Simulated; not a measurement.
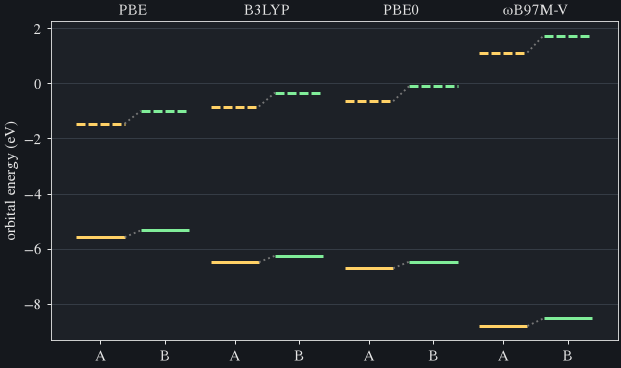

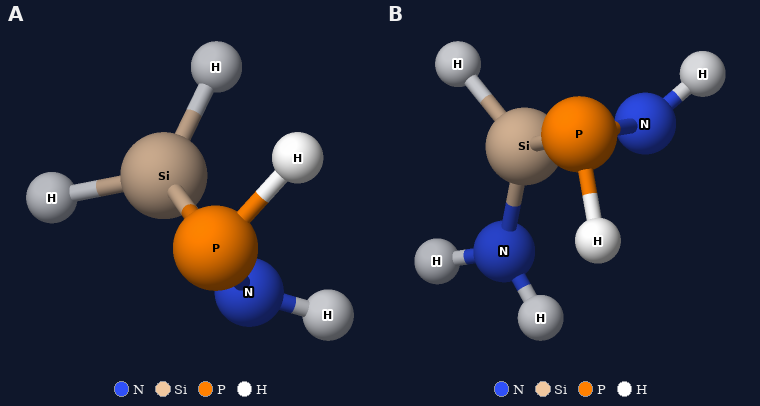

One change: A, SiPNH₄ (SMILES N1[SiH2]P1), becomes B, SiPN₂H₅ (SMILES N[Si@@H]1NP1). H on Si is replaced by NH₂. HOMO (solid) and LUMO (dashed) computed in def2-TZVPP at PBE0-D4/def2-TZVP geometries, both minima by their frequencies, gas phase. Empty levels above zero depend strongly on the basis.

Q: What does the change do to HOMO and LUMO?

A: PBE: the HOMO rises by 0.25 eV, the LUMO rises by 0.47 eV, and the separation goes from 4.13 to 4.34 eV. B3LYP: the HOMO rises by 0.23 eV, the LUMO rises by 0.51 eV, and the separation goes from 5.66 to 5.93 eV. PBE0: the HOMO rises by 0.24 eV, the LUMO rises by 0.55 eV, and the separation goes from 6.07 to 6.38 eV. ωB97M-V: the HOMO rises by 0.28 eV, the LUMO rises by 0.62 eV, and the separation goes from 9.94 to 10.28 eV.

Q: Do the functionals agree on the effect?

A: They agree on the direction for both levels; the HOMO shift lies between 0.23 and 0.28 eV and the LUMO shift between 0.47 and 0.62 eV, while the separations themselves differ by up to 5.9 eV between functionals.
